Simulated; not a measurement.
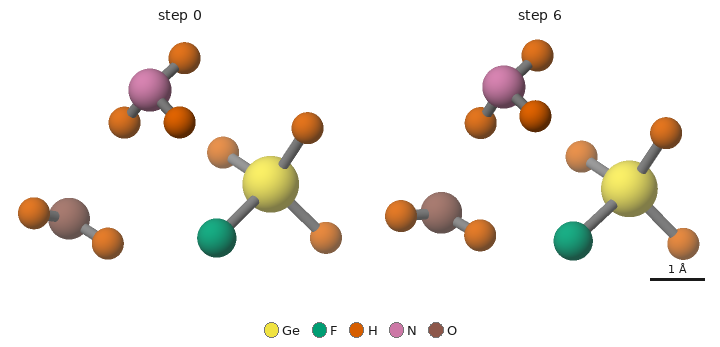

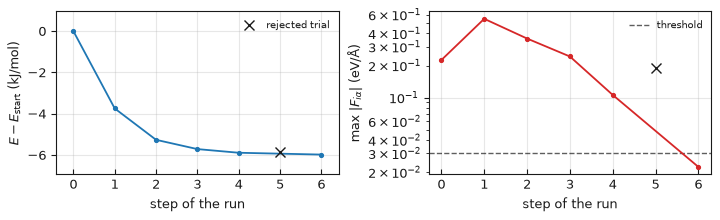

First and last geometry of a relaxation of GeNH8OF, with the history of the run. The picture is a ball-and-stick view, seen at a tilt.

The run was meant to prepare an end point of a later path (reaction) calculation, from a guessed geometry; whether the relaxed structure still is that end point isn't judged here.

Computed with RKS PBE-D4/def2-SVP. Set-up: no spin polarisation; force threshold 0.03 eV/Å; at most 50 steps.

### Read the history and describe the run.

It converged. The energy falls by 5.98 kJ/mol in 5 accepted moves (6 points after the start). Largest force component: 0.23 eV/Å at the start, 0.022 eV/Å at the end. The line search rejected the trial step at point 5 of the run, counted from 0. The atom that moves furthest after the best rigid fit is an H atom (0.29 Å). By element the largest moves are H 0.29 Å, O 0.26 Å, N 0.14 Å, Ge 0.11 Å, F 0.10 Å. Near-neighbour distances that change, for instance: F–Ge 1.776 → 1.788 Å, H–N 1.026 → 1.034 Å, H–O 0.976 → 0.983 Å. The run took 11 s on 2 threads of Intel(R) Xeon(R) Platinum 8488C (Sapphire Rapids) (shared host), peak memory 0.17 GiB.

```
step  E − E(0), kJ/mol  largest force component, eV/Å      note
   0              0.00                         0.2254          
   1             -3.74                         0.5491          
   2             -5.26                         0.3585          
   3             -5.71                         0.2432          
   4             -5.89                         0.1060          
   5             -5.85                         0.1883  rejected
   6             -5.98                         0.0224
```
